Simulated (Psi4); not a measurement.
**Single-point calculation, with input and output: F$_{2}$ (charge +1)**

The run: single-point calculation of F$_{2}$, charge +1, multiplicity 2. Method and program: SCAN/cc-pVDZ-F12, UKS (Psi4 1.11).

The geometry is that of the parent species in another charge or spin state. The geometry comes from this level: PBE0-D4/def2-TZVP.

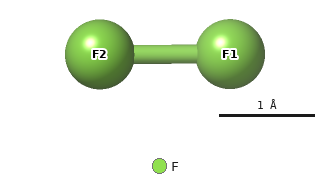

Fig. 1: The structure as given in the input (ball-and-stick view, seen on its broad side; atoms are numbered from 1 in the order of the input).

## The input (f2.py)
```python
import psi4

psi4.set_memory(1600000000)
psi4.set_num_threads(1)
psi4.core.set_output_file('output.dat', False)

m = psi4.geometry("""
1 2
F     -1.10341108     0.40137783    -0.55746921
F      1.10341108    -0.40137783     0.55746921
units bohr
symmetry c1
""")

psi4.set_options({
    'reference': 'uks',
    'puream': True,
    'scf_type': 'pk',
    'dft_radial_points': 99,
    'dft_spherical_points': 590,
    'maxiter': 100,
})

e_tot, wfn = psi4.energy('scan/cc-pVDZ-F12', return_wfn=True)
print(f'total energy {e_tot:.8f} hartree = {e_tot * 27.211386:.5f} eV')
for k, v in sorted(psi4.core.scalar_variables().items()):
    print(f'{k:45s} {v:18.10f}')
```

Run on 1 thread of AMD EPYC (Zen 5), 16 GiB of memory available, shared host.

Launched with:
```bash
python f2.py
```

## The program's output
```
=> Loading Basis Set <=

    Name: CC-PVDZ-F12
    Role: ORBITAL
    Keyword: BASIS

         ---------------------------------------------------------
                                   SCF
                              UKS Reference
                        1 Threads,   1525 MiB Core
         ---------------------------------------------------------

  ==> Geometry <==

    Molecular point group: c1
    Full point group: D_inf_h

    Geometry (in Bohr), charge = 1, multiplicity = 2:

       Center              X                  Y                   Z               Mass
    ------------   -----------------  -----------------  -----------------  -----------------
         F           -1.299766168963     0.000000000000     0.000000000000    18.998403162730
         F            1.299766168963    -0.000000000000    -0.000000000000    18.998403162730

  Running in c1 symmetry.

  Rotational constants: A = ************  B =      0.93781  C =      0.93781 [cm^-1]
  Rotational constants: A = ************  B =  28114.95425  C =  28114.95425 [MHz]
  Nuclear repulsion =   31.159450805153512

  Charge       = 1
  Multiplicity = 2
  Electrons    = 17
  Nalpha       = 9
  Nbeta        = 8

  ==> Algorithm <==

  SCF Algorithm Type is PK.
  DIIS enabled.
  MOM disabled.
  Fractional occupation disabled.
  Guess Type is SAD.
  Energy threshold   = 1.00e-06
  Density threshold  = 1.00e-06
  Integral threshold = 1.00e-12

  ==> Primary Basis <==

  Basis Set: CC-PVDZ-F12
    Blend: CC-PVDZ-F12
    Number of shells: 24
    Number of basis functions: 60
    Number of Cartesian functions: 64
    Spherical Harmonics?: true
    Max angular momentum: 2

  ==> DFT Potential <==

   => LibXC <=

    Version 7.1.2

   => Composite Functional: SCAN <=

    Deriv               =              1
    GGA                 =           TRUE
    Meta                =           TRUE

    Exchange Hybrid     =          FALSE
    MP2 Hybrid          =          FALSE

   => Exchange Functionals <=

    1.0000   XC_MGGA_X_SCAN

   => Correlation Functionals <=

    1.0000   XC_MGGA_C_SCAN

   => LibXC Density Thresholds  <==

    XC_MGGA_C_SCAN:  1.00E-15
    XC_MGGA_X_SCAN:  1.00E-15

   => Molecular Quadrature <=

    Radial Scheme          =       TREUTLER
    Pruning Scheme         =           NONE
    Nuclear Scheme         =       TREUTLER

    Blocking Scheme        =         OCTREE
    BS radius alpha        =              1
    Pruning alpha          =              1
    Radial Points          =             99
    Spherical Points       =            590
    Total Points           =         115212
    Total Blocks           =            924
    Max Points             =            256
    Max Functions          =             60
    Weights Tolerance      =       1.00E-15

  ==> Integral Setup <==

  Using in-core PK algorithm.
   Calculation information:
      Number of atoms:                   2
      Number of AO shells:              24
      Number of primitives:             54
      Number of atomic orbitals:        64
      Number of basis functions:        60

      Integral cutoff                 1.00e-12
      Number of threads:                 1

  Performing in-core PK
  Using 3350730 doubles for integral storage.
  We computed 44850 shell quartets total.
  Whereas there are 45150 unique shell quartets.

  ==> DiskJK: Disk-Based J/K Matrices <==

    J tasked:                  Yes
    K tasked:                   No
    wK tasked:                  No
    Memory [MiB]:              692
    Schwarz Cutoff:          1E-12

  Cached 100.0% of DFT collocation blocks in 0.441 [GiB].

  Minimum eigenvalue in the overlap matrix is 3.8954541562E-03.
  Reciprocal condition number of the overlap matrix is 8.9398147461E-04.
    Using symmetric orthogonalization.

  ==> Pre-Iterations <==

  SCF Guess: Superposition of Atomic Densities via on-the-fly atomic UHF (no occupation information).

   -------------------------
    Irrep   Nso     Nmo
   -------------------------
     A         60      60
   -------------------------
    Total      60      60
   -------------------------

  ==> Iterations <==

                        Total Energy        Delta E     RMS |[F,P]|

   @UKS iter SAD:  -199.31305151748509   -1.99313e+02   0.00000e+00
   @UKS iter   1:  -198.90502333021936    4.08028e-01   6.75498e-03 DIIS/ADIIS
   @UKS iter   2:  -198.93433553473767   -2.93122e-02   5.65712e-03 DIIS/ADIIS
   @UKS iter   3:  -198.96280030624348   -2.84648e-02   2.11218e-04 DIIS/ADIIS
   @UKS iter   4:  -198.96285390651471   -5.36003e-05   4.74345e-05 DIIS
   @UKS iter   5:  -198.96285700740464   -3.10089e-06   1.51796e-05 DIIS
   @UKS iter   6:  -198.96285721200550   -2.04601e-07   3.27500e-06 DIIS
   @UKS iter   7:  -198.96285722463878   -1.26333e-08   1.65344e-07 DIIS
  Energy and wave function converged.

  ==> Post-Iterations <==

   Electrons on quadrature grid:
      Nalpha   =    9.0000000116 ; deviation = 1.163e-08
      Nbeta    =    8.0000000126 ; deviation = 1.260e-08
      Ntotal   =   17.0000000242 ; deviation = 2.423e-08

   @Spin Contamination Metric:   2.837003859E-03
   @S^2 Expected:                7.500000000E-01
   @S^2 Observed:                7.528370039E-01
   @S   Expected:                5.000000000E-01
   @S   Observed:                5.000000000E-01

    Orbital Energies [Eh]
    ---------------------

    Alpha Occupied:

       1A    -25.146525     2A    -25.146523     3A     -1.824974
       4A     -1.567293     5A     -1.062103     6A     -1.024582
       7A     -0.972936     8A     -0.897440     9A     -0.841418

    Alpha Virtual:

      10A     -0.667881    11A     -0.152266    12A     -0.092430
      13A     -0.092205    14A     -0.085595    15A     -0.018388
      16A      0.001171    17A      0.005214    18A      0.156655
      19A      0.497485    20A      0.520318    21A      0.623421
      22A      0.624638    23A      0.635740    24A      0.654996
      25A      0.799845    26A      0.805834    27A      0.806594
      28A      0.822129    29A      0.958854    30A      1.113442
      31A      1.114780    32A      1.274602    33A      1.431936
      34A      1.626065    35A      1.652356    36A      2.274513
      37A      3.662949    38A      3.749468    39A      3.798960
      40A      3.902142    41A      3.952296    42A      4.703376
      43A      4.704202    44A      4.835641    45A      4.837041
      46A      4.850729    47A      4.882897    48A      4.893853
      49A      4.930090    50A      4.973063    51A      5.136028
      52A      5.168079    53A      9.503241    54A     10.817813
      55A     19.330817    56A     19.356685    57A     19.371322
      58A     19.459569    59A     19.500342    60A     20.096755

    Beta Occupied:

       1A    -25.128389     2A    -25.128388     3A     -1.791002
       4A     -1.516815     5A     -1.046754     6A     -0.952666
       7A     -0.922780     8A     -0.817545

    Beta Virtual:

       9A     -0.779687    10A     -0.644724    11A     -0.148437
      12A     -0.088873    13A     -0.086319    14A     -0.081471
      15A     -0.016355    16A      0.003265    17A      0.010276
      18A      0.160386    19A      0.524518    20A      0.525732
      21A      0.630902    22A      0.636141    23A      0.659833
      24A      0.669549    25A      0.824448    26A      0.824647
      27A      0.829218    28A      0.829540    29A      0.984154
      30A      1.140836    31A      1.146870    32A      1.303520
      33A      1.457273    34A      1.657256    35A      1.664593
      36A      2.289702    37A      3.684116    38A      3.815376
      39A      3.874185    40A      3.968659    41A      4.025704
      42A      4.766226    43A      4.767871    44A      4.897919
      45A      4.901006    46A      4.912866    47A      4.925114
      48A      4.931396    49A      4.991265    50A      5.015190
      51A      5.175264    52A      5.207053    53A      9.553472
      54A     10.868699    55A     19.382643    56A     19.394909
      57A     19.411319    58A     19.523511    59A     19.540546
      60A     20.119785

    Final Occupation by Irrep:
              A
    DOCC [     8 ]
    SOCC [     1 ]
    NA   [     9 ]
    NB   [     8 ]

  @UKS Final Energy:  -198.96285722463878

   => Energetics <=

    Nuclear Repulsion Energy =             31.1594508051535115
    One-Electron Energy =                -331.4056232967498659
    Two-Electron Energy =                 121.4983886826820196
    DFT Exchange-Correlation Energy =     -20.2150734157244685
    Empirical Dispersion Energy =           0.0000000000000000
    VV10 Nonlocal Energy =                  0.0000000000000000
    Total Energy =                       -198.9628572246387819

  UHF NO Occupations:
  HONO-2 :    7  A 1.9998195
  HONO-1 :    8  A 1.9990053
  HONO-0 :    9  A 1.0000000
  LUNO+0 :   10  A 0.0009947
  LUNO+1 :   11  A 0.0001805
  LUNO+2 :   12  A 0.0001443
  LUNO+3 :   13  A 0.0000523

Computation Completed

Properties will be evaluated at   0.000000,   0.000000,   0.000000 [a0]

Properties computed using the SCF density matrix

 Multipole Moments:

 ------------------------------------------------------------------------------------
     Multipole            Electronic (a.u.)      Nuclear  (a.u.)        Total (a.u.)
 ------------------------------------------------------------------------------------

 L = 1.  Multiply by 2.5417464519 to convert [e a0] to [Debye]
 Dipole X            :          0.0000000            0.0000000            0.0000000
 Dipole Y            :          0.0000000            0.0000000            0.0000000
 Dipole Z            :          0.0000000            0.0000000            0.0000000
 Magnitude           :                                                    0.0000000

 ------------------------------------------------------------------------------------

	total time  =          5 seconds =       0.08 minutes
```

## Standard output
```
total energy -198.96285722 hartree = -5414.05511 eV
CURRENT ENERGY                                   -198.9628572246
CURRENT REFERENCE ENERGY                         -198.9628572246
DD SOLVATION ENERGY                                 0.0000000000
DFT FUNCTIONAL TOTAL ENERGY                      -198.9628572246
DFT TOTAL ENERGY                                 -198.9628572246
DFT VV10 ENERGY                                     0.0000000000
DFT XC ENERGY                                     -20.2150734157
GRID ELECTRONS ALPHA                                9.0000000116
GRID ELECTRONS BETA                                 8.0000000126
GRID ELECTRONS TOTAL                               17.0000000242
NUCLEAR REPULSION ENERGY                           31.1594508052
ONE-ELECTRON ENERGY                              -331.4056232967
PCM POLARIZATION ENERGY                             0.0000000000
PE ENERGY                                           0.0000000000
SCF ITERATION ENERGY                             -198.9628572246
SCF ITERATIONS                                      7.0000000000
SCF TOTAL ENERGY                                 -198.9628572246
TWO-ELECTRON ENERGY                               121.4983886827
XC GRID RADIAL POINTS                              99.0000000000
XC GRID SPHERICAL POINTS                          590.0000000000
XC GRID TOTAL POINTS                           115212.0000000000
```

## Summary

```tsv
quantity	value
outcome	converged
total energy	−198.962857 hartree
basis functions	60
⟨S²⟩	0.753
wall time	6.3 s
peak memory	0.7 GiB
```
